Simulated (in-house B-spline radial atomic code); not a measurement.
The closed-shell system No⁸⁴⁺, [Ne] 3s2 3p6. All runs are linear response, scalar-relativistic (spin-free X2C), without spin-orbit coupling, computed with an in-house B-spline radial code. Wanted, and plotted below: the lowest ¹P (full response) and ³P (Tamm-Dancoff) excitations, 3p→3d, by BHandHLYP, BP86, CAM-B3LYP, OLYP, PBE and TDHF.

The ¹P energy runs from 1190 eV (TDHF) to 1195 eV (BP86), the ³P energy from 1057 eV (TDHF) to 1063 eV (BP86). The gap between the two (full singlet less Tamm-Dancoff triplet) is smallest for BP86 (131.3 eV) and largest for OLYP (132.5 eV). Spin-orbit splitting, absent here, is large and would split and mix these terms.

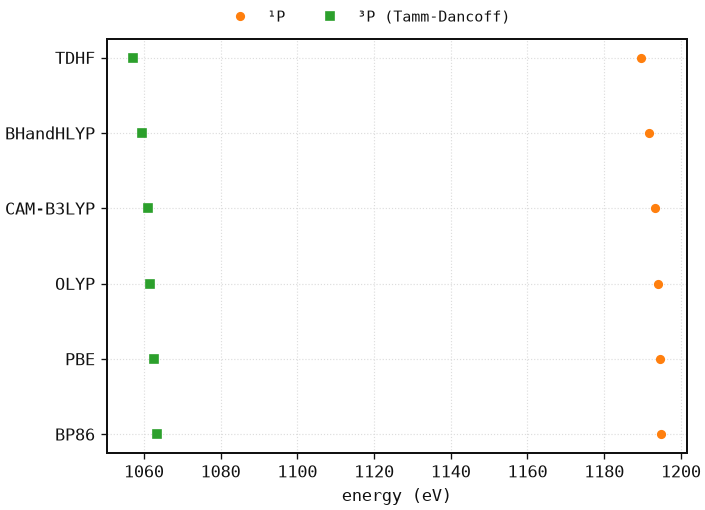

Timing: 6 timed runs behind this needed 0.3 to 0.4 s of wall time each (median 0.3 s), on one thread of AMD EPYC 9R45 (Zen 5). The hosts were shared with other jobs.
